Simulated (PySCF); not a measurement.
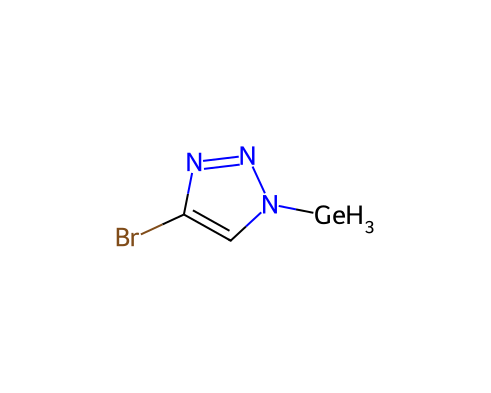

Skeletal drawing of a molecule.

**Give its SMILES.**

[GeH3][n]1cc(Br)nn1

**Give the formula, hydrogens included.**

C2H4BrGeN3.

**An optimisation with GFN2-xTB gave a structure of which point group?**

C1.

More results for the same structure follow; atom numbers are the same in all pictures, views and colours differ. Computed geometry: GFN2-xTB optimisation. No frequency run is at hand to confirm it as a minimum.

Geometry

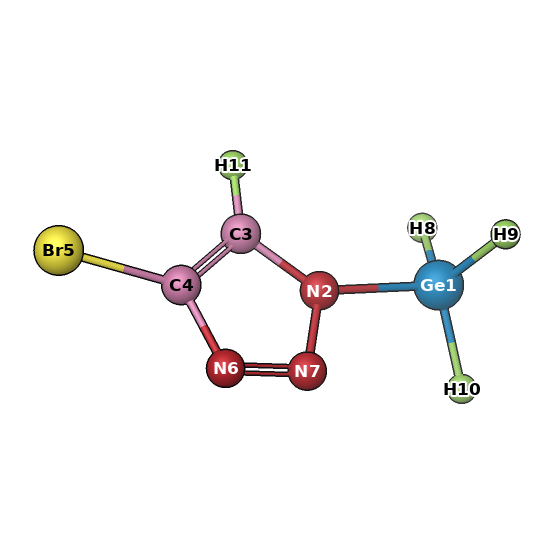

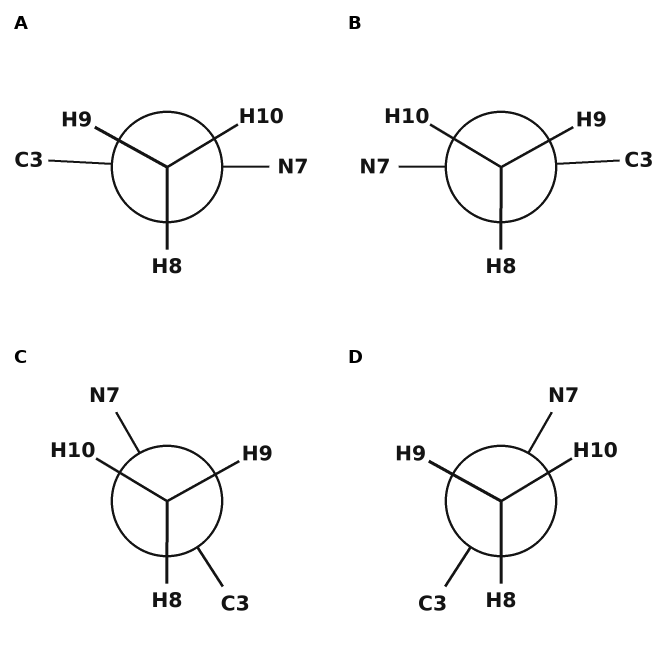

Atoms fade into the background with distance from the viewer. Bonds that would overlap in a projection are set slightly apart. No frequency run is at hand to confirm it as a minimum.

**Which Newman projection shows the view along Ge1–N2, with Ge1 in front?**

C. The torsion angle H8–Ge1–N2–N7 is 150°, antiperiplanar (anti).

Spin–spin coupling

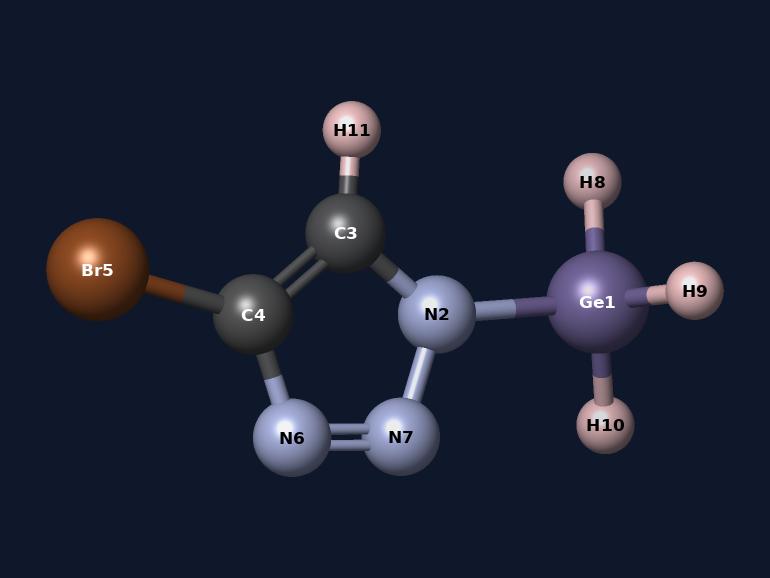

No frequency run is at hand to confirm it as a minimum. Method: B3LYP/pcJ-1 (pcSseg-1 on Br) (pcSseg-1 on Ge) indirect spin-spin coupling, non-relativistic, gas phase (PySCF 2.14.0). Isotopes: 13C, 1H, 15N.

Give the spin–spin coupling constants of these pairs, with the number of bonds between them: N2/N7, N2/H11, N2/H9, N7/H10.

```json
{"pair": "N2, N7", "bonds apart": "1", "J (Hz)": "−17.1"}
{"pair": "N2, H11", "bonds apart": "2", "J (Hz)": "−7.5"}
{"pair": "N2, H9", "bonds apart": "2", "J (Hz)": "−3.8"}
{"pair": "N7, H10", "bonds apart": "3", "J (Hz)": "−2.4"}
```

Dipole moment

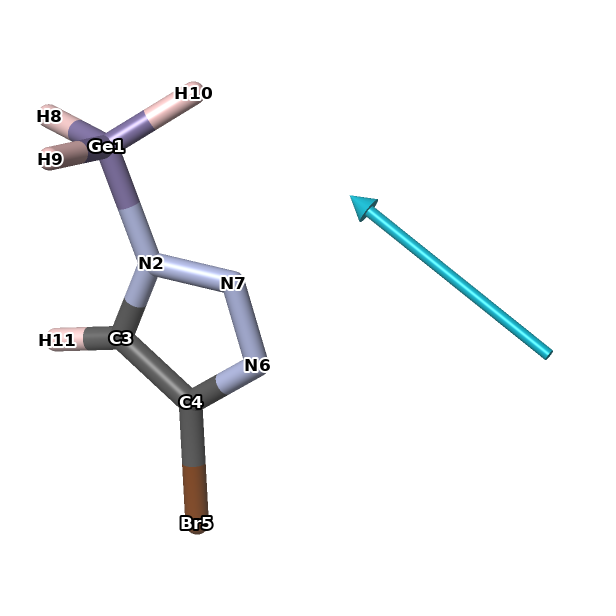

The arrow beside the molecule shows the direction of the dipole moment, from the negative to the positive end (its length means nothing). No frequency run is at hand to confirm it as a minimum. Method: B3LYP/pcJ-1 (pcSseg-1 on Br) (pcSseg-1 on Ge), gas phase (PySCF 2.14.0).

**Estimate the dipole moment.**

5.09 D; it points from the side of Br5 to the side of H8 (the outermost atoms at the two ends).

Quadrupole coupling

No frequency run is at hand to confirm it as a minimum. Electric field gradients from the ground-state density, B3LYP/pcJ-1 (pcSseg-1 on Br) (pcSseg-1 on Ge) (PySCF 2.14.0), non-relativistic apart from any core potentials.

Give the largest field-gradient component, the quadrupole coupling constant and the asymmetry for 73Ge at Ge1 (Q = −196 mb), 14N at N2 (Q = 20.44 mb), 79Br at Br5 (Q = 313 mb), 14N at N6 (Q = 20.44 mb), 14N at N7 (Q = 20.44 mb).

| atom | V_zz (a.u.) | e²qQ/h (MHz) | η |
| --- | --- | --- | --- |
| Ge1 | 1.987 | −91.5 | 0.16 |
| N2 | 0.458 | 2.20 | 0.80 |
| Br5 | 8.467 | 622.7 | 0.03 |
| N6 | −1.092 | −5.25 | 0.09 |
| N7 | −1.012 | −4.86 | 0.66 |

The geometry is semi-empirical. Around Br, Ge such bond lengths and angles can be off by a tenth of an ångström or more and by several degrees, and values that hang on the shape move with them.

Run time: the PySCF run behind this (11 atoms in its input) took 1.9 min on one thread (processor not recorded).
